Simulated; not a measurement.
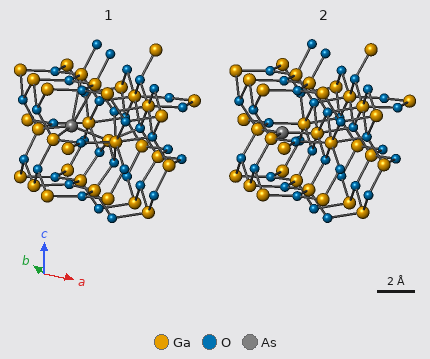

Two geometries of a defect cell of composition Ga$_{48}$O$_{71}$As, drawn at one scale. One is the start of a relaxation, the other its converged end. A ball-and-stick model of the atoms within 5.8 Å of the atom that moves most (axes of the cell of the calculation (origin shifted)), seen slightly off an axis.

Method: DFT, PBEsol, PAW, plane waves. (plane-wave cutoff 420 eV; k-point mesh 1 × 1 × 1; mesh shifted by (0.25, 0.25, 0.25); collinear spin; atoms relaxed in a fixed cell; force threshold 0.03 eV/Å; at most 80 steps)

### Which one is relaxed?

Structure 1 is the relaxed one. The atoms of the start lie slightly off their symmetric places, so part of the fall in energy undoes that. The atom that moves furthest is a Ga atom (0.55 Å along [1 0 −1]). By element the largest moves are Ga 0.55 Å, As 0.42 Å, O 0.25 Å. The cell doesn't change. Some distances before and after: Ga–O 2.060 → 2.536 Å, Ga–O 2.101 → 2.535 Å, As–Ga 1.818 → 2.243 Å, As–Ga 3.485 → 3.103 Å. Bond angles that change, for instance: O–Ga–As 169.5° → 137.6°, O–Ga–O 103.1° → 121.4°, Ga–As–Ga 114.4° → 97.3°. Over 9 geometry steps the energy falls by 7.466 eV per cell of the calculation. The largest force component goes from 12 to 0.022 eV/Å.

The run behind this (120 atoms in its input, 3 SCF iterations) took 30 s of wall time on one NVIDIA GB300 GPU, with 8 threads of Arm Neoverse V2. Command: `dft run in.yaml --threads 8 --pin off --max-ram 118750MiB --runs-dir r --events-out ev --progress --plain --backend cuda --devices 0,`. The host was shared, so the time is rough. The program was a development build.
